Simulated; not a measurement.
A series of calculations on BSiH3F2

Part 1: Relaxation

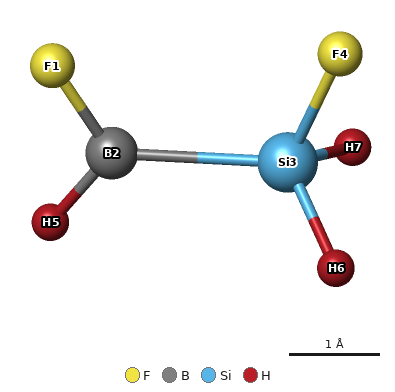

This is the input geometry for a relaxation of BSiH$_{3}$F$_{2}$. A ball-and-stick model, seen at a tilt.

The run was meant to prepare an end point of a later path (torsion) calculation, from a guessed geometry; whether the relaxed structure still is that end point isn't judged here.

These are results of RKS B3LYP-D4/6-31G, not measurements.

The input:
```yaml
crystal:
  periodic: [false, false, false]
  atoms:
    - { symbol: F, position_ang: [-1.42059, 0.77601, -1.41443] }
    - { symbol: B, position_ang: [-0.40303, 0.95543, -0.60333] }
    - { symbol: Si, position_ang: [0.34194, -0.54228, 0.44125] }
    - { symbol: F, position_ang: [-0.43774, -1.92018, 0.1022] }
    - { symbol: H, position_ang: [-0.00498, 2.06572, -0.5729] }
    - { symbol: H, position_ang: [1.73455, -0.89043, 0.15276] }
    - { symbol: H, position_ang: [0.18986, -0.44426, 1.89444] }
basis:
  gaussian: { orbitals: "6-31G" }
hamiltonian:
  xc: b3lyp
  dispersion: d4
relax:
  f_tol: 0.015
  max_steps: 40
output:
  orbitals: {}
```

Launched with:
```bash
dft run input.yaml --threads 1 --pin off --max-ram 2048MiB --backend cpu --events-out ev --progress --plain --runs-dir out
```

### Where does the relaxation end?

The largest move after the best rigid fit is that of F4, 0.15 Å. Largest moves by element: F 0.15 Å, H 0.11 Å, Si 0.07 Å, B 0.01 Å. Near-neighbour distances that change, for instance: Si3–F4 1.619 → 1.710 Å, B2–Si3 1.972 → 2.027 Å, F1–B2 1.314 → 1.363 Å, Si3–H6 1.464 → 1.505 Å. Bond angles that change, for instance: B2–Si3–H6 115.8° → 110.0°, F4–Si3–H6 102.4° → 108.1°, Si3–B2–H5 125.0° → 120.9°. Over 5 accepted moves (6 points after the start) the energy falls by 33.6 kJ/mol. The largest force component goes from 2.7 to 0.0022 eV/Å. The line search rejected the trial step at point 5 of the run, counted from 0.

The structure at the end:

```xyz
7

F    -1.4558    0.8086   -1.4740
B    -0.4120    0.9559   -0.6102
Si    0.3298   -0.6067    0.4462
F    -0.4979   -2.0613    0.0963
H     0.0530    2.0493   -0.4967
H     1.7846   -0.8072    0.1169
H     0.1984   -0.3386    1.9215
```

The end point in the same view:

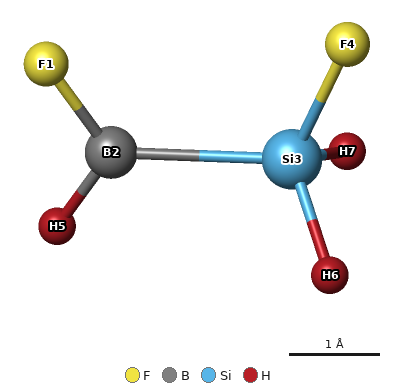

Limits of the set-up: the basis has no polarisation functions, which atoms past neon need.

Part 2: Relaxation

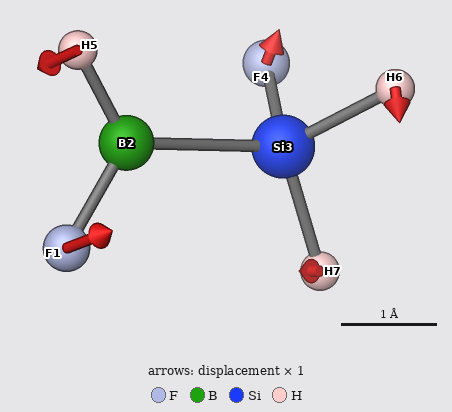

A relaxation of BSiH₃F₂. The starting structure is drawn; red arrows show the displacements, at their true length. The two geometries are superimposed by the best rigid fit.

Style: ball-and-stick. Shown at a tilt.

The run was meant to prepare an end point of a later path (torsion) calculation, from a guessed geometry; whether the relaxed structure still is that end point isn't judged here.

All numbers below come from RKS B3LYP-D4/6-31G. (no spin polarisation; force threshold 0.015 eV/Å; at most 40 steps)

### What did the optimiser do to the structure, and how much energy did it gain?

The atom that moves furthest after the best rigid fit is F1 (0.83 Å). By element the largest moves are F 0.83 Å, H 0.76 Å, Si 0.06 Å, B 0.05 Å. Near-neighbour distances that change, for instance: Si3–F4 1.619 → 1.711 Å, B2–Si3 1.972 → 2.030 Å, F1–B2 1.314 → 1.369 Å, Si3–H6 1.464 → 1.504 Å. Among the angles between lasting bonds that change: F4–Si3–H6 102.4° → 107.9°, F1–B2–Si3 121.1° → 116.2°, B2–Si3–H6 115.8° → 111.1°. Among other motions, groups turn about B2–Si3 by about 60°. After 13 accepted moves (15 points after the start) the energy has fallen by 9.13 kcal/mol. Largest force component: 3.3 eV/Å at the start, 0.0065 eV/Å at the end. The line search rejected the trial steps at points 7, 13 of the run, counted from 0. The forces were under the threshold at step 9 (counted from 0), but the run went on from there. The run took 14 s on 1 thread of Intel(R) Xeon(R) 6975P-C (Granite Rapids), on a shared host, peak memory 0.14 GiB.

Limits of the set-up: the basis has no polarisation functions, which atoms past neon need.

Part 3: Path

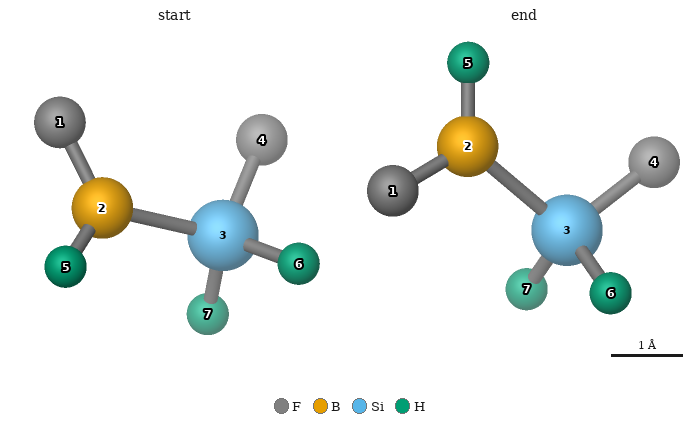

The two relaxed end points of a path for BSiH3F2. The picture is a ball-and-stick view, seen at a tilt.

Computed with RKS B3LYP-D4/6-31G.

Set-up: 7 movable images; climbing image; force threshold 0.05 eV/Å; iteration limit 60.

Start:
```xyz
7

F    -1.4557    0.8093   -1.4737
B    -0.4119    0.9561   -0.6099
Si    0.3297   -0.6069    0.4460
F    -0.4982   -2.0612    0.0957
H     0.0533    2.0494   -0.4961
H     1.7845   -0.8075    0.1167
H     0.1983   -0.3392    1.9214
```

End:
```xyz
7

F     0.0442    2.1300   -0.5034
B    -0.4947    0.8813   -0.6632
Si    0.3337   -0.6014    0.4493
F    -0.4677   -2.0753    0.1148
H    -1.3956    0.7685   -1.4336
H     1.7896   -0.7816    0.1157
H     0.1904   -0.3215    1.9205
```

Question: Predict the minimum-energy path and its barrier.

Answer: The energy climbs by 5.6 kJ/mol to image 4 and then falls by 7.3 kJ/mol, so the end point sits at −1.7 kJ/mol. The motion is a rotation about the B2–Si3 bond by about 180°. No bond forms or breaks between the ends. Among the angles between lasting bonds that change up to the highest image: Si3–B2–H5 120.9° → 124.9°, F1–B2–Si3 121.8° → 118.2°. The band converged in 12 iterations, with a climbing image at the top. At the top, the vibrational analysis gives one imaginary mode (73i cm⁻¹), as a transition state must have.

Energies of the converged images:

```json
{"image": "0", "path (Å)": "0.00", "E (kJ/mol)": "0.0"}
{"image": "1", "path (Å)": "0.47", "E (kJ/mol)": "0.9"}
{"image": "2", "path (Å)": "0.94", "E (kJ/mol)": "2.9"}
{"image": "3", "path (Å)": "1.41", "E (kJ/mol)": "4.9"}
{"image": "4", "path (Å)": "1.88", "E (kJ/mol)": "5.6"}
{"image": "5", "path (Å)": "2.44", "E (kJ/mol)": "4.2"}
{"image": "6", "path (Å)": "3.01", "E (kJ/mol)": "1.3"}
{"image": "7", "path (Å)": "3.57", "E (kJ/mol)": "-0.9"}
{"image": "8", "path (Å)": "4.14", "E (kJ/mol)": "-1.7"}
```

The geometry at the top of the path:

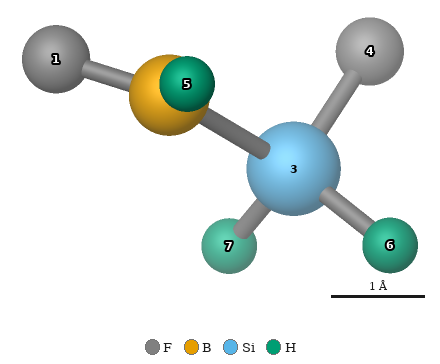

Limits of the set-up: the basis has no polarisation functions, which atoms past neon need.

Cost: 71 s on 1 thread of Intel(R) Xeon(R) 6975P-C (Granite Rapids), on a shared host, peak memory 0.12 GiB.
